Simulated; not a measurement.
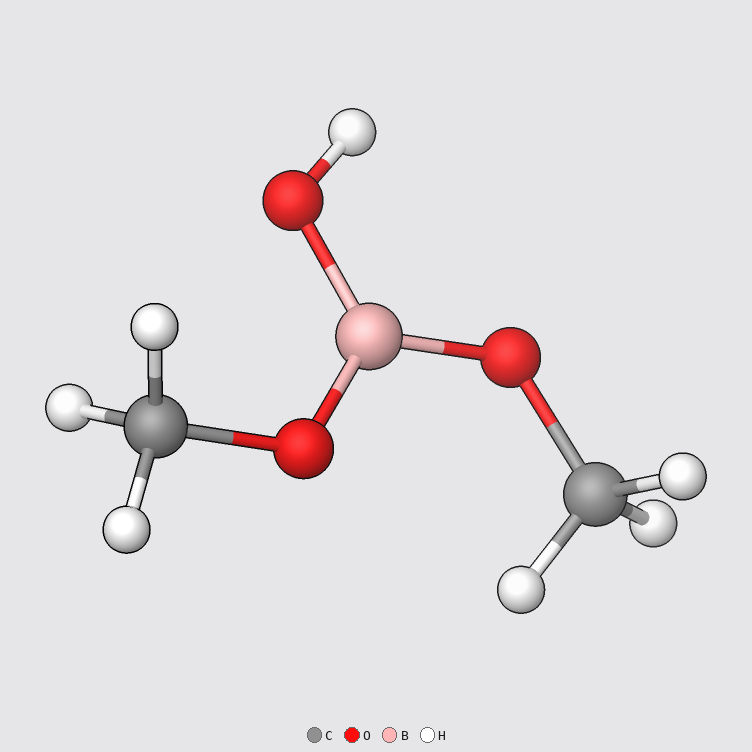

Starting geometry of the run.

Input:

```yaml
crystal:
  periodic: [false, false, false]
  atoms:
    - {symbol: C, position_ang: [0.452061, -2.024535, -0.475141]}
    - {symbol: O, position_ang: [0.166055, -0.641675, -0.510717]}
    - {symbol: B, position_ang: [-0.036144, 0.043509, 0.646985]}
    - {symbol: O, position_ang: [0.051157, -0.599777, 1.851417]}
    - {symbol: O, position_ang: [-0.332170, 1.373764, 0.626623]}
    - {symbol: C, position_ang: [-0.419426, 2.094711, -0.583907]}
    - {symbol: H, position_ang: [-0.362002, -2.585463, -0.008730]}
    - {symbol: H, position_ang: [0.575442, -2.361803, -1.504499]}
    - {symbol: H, position_ang: [1.371775, -2.224085, 0.080770]}
    - {symbol: H, position_ang: [-0.113654, 0.000874, 2.581476]}
    - {symbol: H, position_ang: [-1.242646, 2.806304, -0.499655]}
    - {symbol: H, position_ang: [-0.597042, 1.433789, -1.434386]}
    - {symbol: H, position_ang: [0.506994, 2.649783, -0.755436]}
basis:
  gaussian: {orbitals: "6-31G*"}
hamiltonian: {xc: {name: BLYP}}
md: {timestep: 1 fs, n_steps: 30, ensemble: nve, temperature: 1000, initial_velocities: maxwell_boltzmann, seed: 393}
```

It was started with:

```sh
dft run in.yaml --threads 4 --pin off --events-out ev --progress --plain --max-ram 10444MiB
```

Output (its end):

```
mean field -9005.18353958 eV, -330.9343911469 hartree, gradient 1.3e-5 eV, S^2 0.000000; 1 other end points of the search recorded, 0 dependent functions left out
the calculation of the forces begins
reference -9005.18383060 eV, -330.9344018416 hartree; 24, 24 occupied and 80, 80 virtual orbitals, 1196 factors
md step    30: t =    30.00 fs  T =   380.7 K  F+E_penalty+E_count = -9005.18353958 eV  E_kin = 0.541324 eV  conserved = -9004.64221525 eV  (30 SCF iters)
Total energy: -9005.18383060 eV, -330.9344018416 hartree
Atom 0 at     0.334290    -1.991544    -0.367979 Å, force     2.666858    -0.190096     2.012534 eV/Å
Atom 1 at     0.255346    -0.558731    -0.537998 Å, force    -0.533868    -0.953727    -0.496096 eV/Å
Atom 2 at    -0.121600     0.080666     0.617267 Å, force     1.473559    -1.655422     1.211293 eV/Å
Atom 3 at     0.253536    -0.634418     1.768036 Å, force    -1.475422     1.297194     2.794879 eV/Å
Atom 4 at    -0.622150     1.320684     0.621975 Å, force    -0.258411     1.729088    -0.267972 eV/Å
Atom 5 at    -0.268867     2.056673    -0.569696 Å, force     1.815208    -0.049448    -0.396103 eV/Å
Atom 6 at    -0.463952    -2.413201     0.235660 Å, force    -0.442218     0.083973     0.381603 eV/Å
Atom 7 at     0.316314    -2.488382    -1.291759 Å, force     0.024314    -0.464340    -1.980065 eV/Å
Atom 8 at     1.355257    -2.310654     0.172720 Å, force    -1.821933     0.663225    -0.973817 eV/Å
Atom 9 at    -0.057836    -0.234189     2.700395 Å, force     0.763600    -0.757129    -2.731931 eV/Å
Atom 10 at    -0.770074     2.979268    -0.616997 Å, force    -1.243733     1.610016     0.548913 eV/Å
Atom 11 at    -0.610169     1.530692    -1.486323 Å, force     0.770575    -0.167507     0.201963 eV/Å
Atom 12 at     0.868264     2.393336    -0.551483 Å, force    -1.738529    -1.145827    -0.305202 eV/Å
Dipole moment:    -0.101663     0.054344     0.066538 e Å
```

The calculation finished and met its thresholds.

Run time: a run of the calculation behind this (13 atoms in its input) took 18 s of wall time on 4 threads of Intel Xeon 6975P-C. The host was shared, and the program was a development build.
